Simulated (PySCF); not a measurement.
Run report: SiH2 (charge +1), geometry relaxation

SiH2, charge +1, multiplicity 2, computed with PBE0-D3(BJ)/ma-def2-SVP geometry optimisation, gas phase (PySCF 2.14.0).

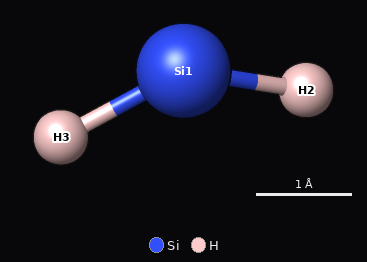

Figure 1. The starting structure (ball-and-stick view, seen at an oblique angle; atoms are numbered from 1 in the order of the input). Bond lengths as drawn: H–Si 1.47 Å.

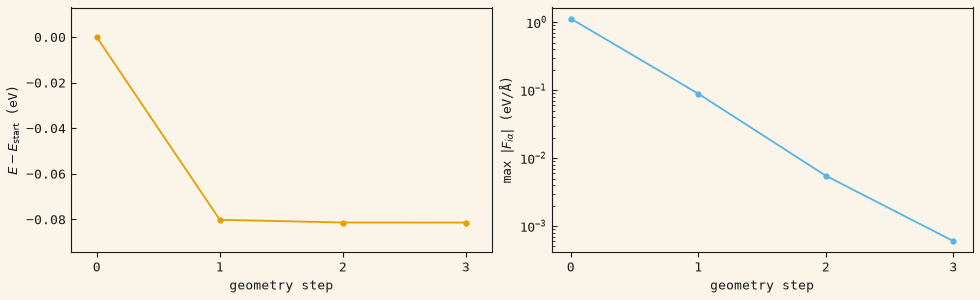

Figure 2. Progress of the relaxation, step by step (steps are counted from 0).

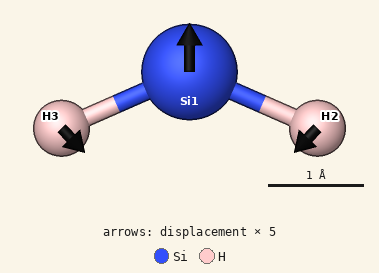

Figure 3. The starting structure with the displacements as black arrows, magnified 5 times (ball-and-stick view, seen on its broad side). The two geometries are laid on each other by the best rigid fit. The atom that moves furthest after the best rigid fit is Si1 (0.10 Å). Largest moves by element: Si 0.10 Å, H 0.07 Å. Among the contacts that change: Si1–H2 1.471 → 1.498 Å. Among the angles that change: H2–Si1–H3 132.6° → 120.0°. The energy falls by 0.081 eV in 3 geometry steps. Largest force component: 1.1 eV/Å at the start, 0.0006 eV/Å at the end. (Atoms are counted from 1 in the order of the input.)

These pictures come from the run below.

Input file
```
{"job": {"xc": "PBE0", "basis": "ma-def2-SVP", "d3": "d3bj", "grid": 1, "kind": "geom"}, "charge": 1, "multiplicity": 2}
Si     0.019972     0.391085    -0.012185
H     -1.333721    -0.184633    -0.048438
H      1.359699    -0.217066     0.010466
```

The first line tells a small driver script what to run in PySCF; the rest is the geometry in Å.

Run as:
```bash
OMP_NUM_THREADS=1 python <driver script> task.json out
```

Output
```
step   0  E = -290.05630039  max force = 0.022002
step   1  E = -290.05924566  max force = 0.001726
step   2  E = -290.05929020  max force = 0.000107
step   3  E = -290.05929064  max force = 0.000012
optimisation converged
```

Trajectory as extended XYZ (Å, eV, eV/Å), 4 frames, from step=0 to step=3
```
3
Properties=species:S:1:pos:R:3:forces:R:3 step=0 energy=-7892.83396
Si    0.0200    0.3911   -0.0122    0.0131   1.1314   0.0129
H    -1.3337   -0.1846   -0.0484   -0.2403  -0.5630  -0.0114
H     1.3597   -0.2171    0.0105    0.2273  -0.5684  -0.0015
3
Properties=species:S:1:pos:R:3:forces:R:3 step=1 energy=-7892.91410
Si    0.0213    0.5074   -0.0108   -0.0010  -0.0887  -0.0010
H    -1.2737   -0.2436   -0.0476   -0.0394   0.0450  -0.0010
H     1.2983   -0.2744    0.0083    0.0404   0.0438   0.0020
3
Properties=species:S:1:pos:R:3:forces:R:3 step=2 energy=-7892.91531
Si    0.0212    0.4945   -0.0110    0.0002   0.0054   0.0001
H    -1.2854   -0.2369   -0.0505    0.0053  -0.0027  -0.0005
H     1.3101   -0.2685    0.0113   -0.0055  -0.0027   0.0005
3
Properties=species:S:1:pos:R:3:forces:R:3 step=3 energy=-7892.91533
Si    0.0213    0.4955   -0.0110    0.0002   0.0002   0.0000
H    -1.2844   -0.2371   -0.0532    0.0000  -0.0001  -0.0006
H     1.3090   -0.2692    0.0140   -0.0002  -0.0001   0.0006
```

Key numbers

```json
{"quantity": "outcome", "value": "converged"}
{"quantity": "total energy", "value": "−290.059291 hartree"}
{"quantity": "⟨S²⟩", "value": "0.752"}
{"quantity": "point group", "value": "C2v"}
{"quantity": "hardware", "value": "1 CPU thread, shared host"}
{"quantity": "peak memory", "value": "0.4 GiB"}
```

Run time: the PBE0-D3(BJ)/ma-def2-SVP geometry optimisation behind this (3 atoms in its input) took 0.47 s on one thread of AMD EPYC 9R45. The machine was shared with other jobs, which can slow a run.
